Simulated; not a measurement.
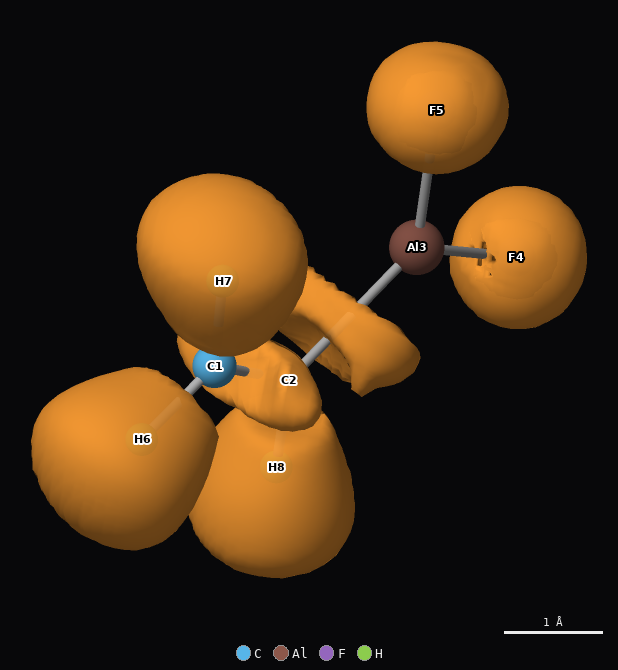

Figure 1: C₂H₃AlF₂. Isosurface of the ELF at 0.8 (orange), seen at an oblique angle. Core shells and regions of very low density are left out.

Level of theory: RKS PBE/6-31G.

```yaml
atoms:
  - { symbol: C, position_ang: [0.4413, -0.0466, 1.3850] }
  - { symbol: C, position_ang: [-0.2952, -0.5349, 0.3582] }
  - { symbol: Al, position_ang: [-1.3227, -2.1701, 0.5596] }
  - { symbol: F, position_ang: [-2.2932, -2.8547, -0.6781] }
  - { symbol: F, position_ang: [-1.3032, -3.0325, 2.0440] }
  - { symbol: H, position_ang: [1.0292, 0.8761, 1.2943] }
  - { symbol: H, position_ang: [0.4930, -0.5418, 2.3622] }
  - { symbol: H, position_ang: [-0.3068, 0.0067, -0.5967] }
```

> What do the ELF domains correspond to?

At this value the surface marks out one region between bonded Al–C atoms (shared pairs), one region between bonded C–C atoms (shared pairs), three regions around hydrogen nuclei and two regions wrapped around F (the valence shell of each).

Values along some short contacts:
C–C (1.35 Å): the ELF peaks at about 0.90 between the atoms: localised, covalent bonding. Al–F (1.72 Å): the ELF peaks at about 0.80 in the valence shell of F, 0.5 Å from its nucleus, and is about 0.25 at the midpoint.

Timing: the PBE/6-31G relaxation behind this (8 atoms in its input) took 19 s of wall time on one thread of Arm Neoverse V1. Launch command: `dft run input.yaml --threads 1 --pin off --max-ram 2048MiB --backend cpu --events-out ev --progress --plain --runs-dir out`. The host was shared, and the program was a development build.
